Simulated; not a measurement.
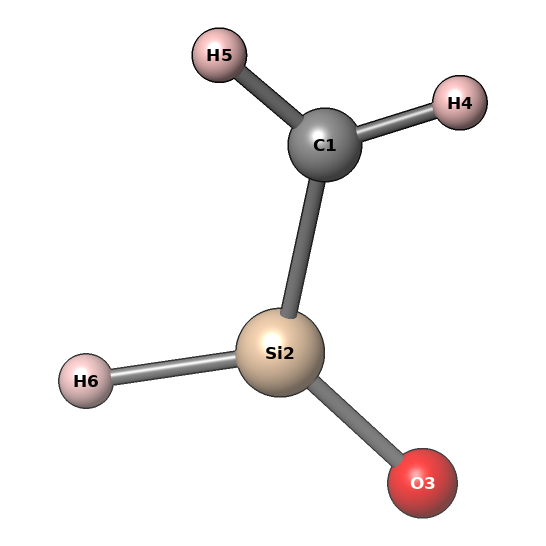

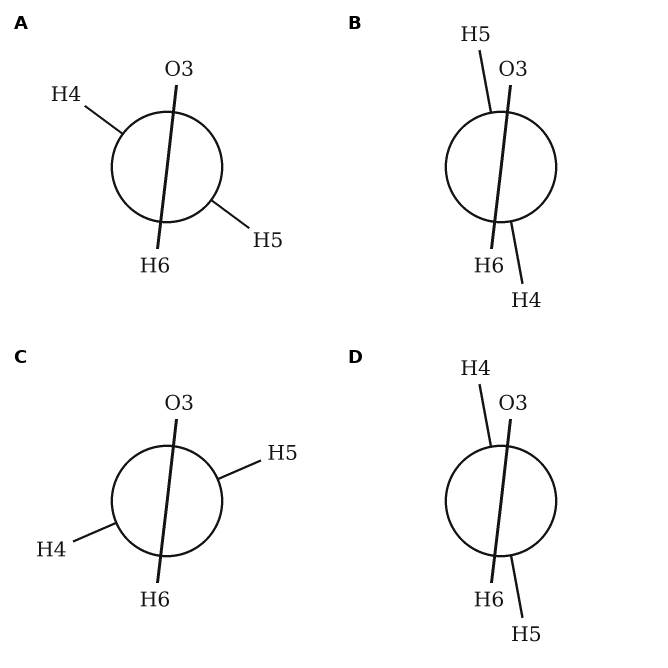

Distant atoms are faded towards the background colour. Bonds that would overlap in a projection are set slightly apart. Charge 0, doublet. Computed geometry: PBE0-D4/def2-TZVP optimisation. No frequency run is at hand to confirm it as a minimum.

> Which Newman projection shows the view along Si2–C1, with Si2 in front?

D. The torsion angle O3–Si2–C1–H4 is 0°, synperiplanar (eclipsed).

Run time: the PBE0-D4/def2-TZVP run behind this (6 atoms in its input) took 21 s of wall time on 2 threads of Arm Neoverse V1. The host was shared with other jobs. The program was a development build.
